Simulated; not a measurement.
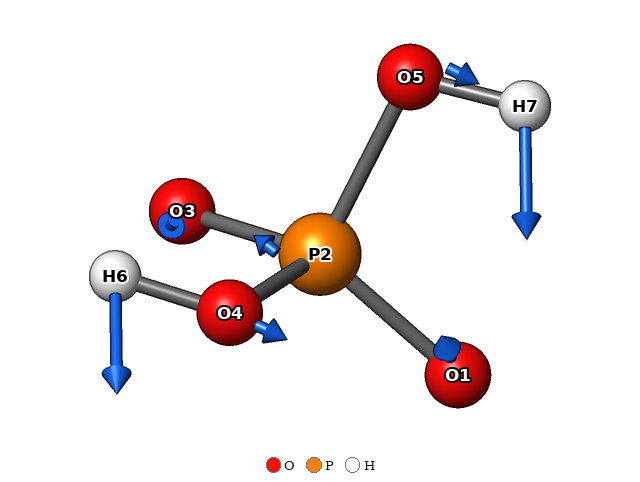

The arrows show one normal mode. Charge −1, singlet. Harmonic vibrations computed with RKS PBE0-D4/def2-TZVPD at a stationary point of the same level.

> What kind of motion is it?

Mostly O–P–O bending.

> Estimate its harmonic wavenumber.

432 cm⁻¹; it is mode 5 of 15 counted from the lowest.

The PBE0-D4/def2-TZVPD vibrational analysis behind this (7 atoms in its input) took 1.8 min on one NVIDIA H100 GPU, with 2 threads of AMD EPYC 7R13. The host and GPU were shared, so the time is rough. The program was a development build.
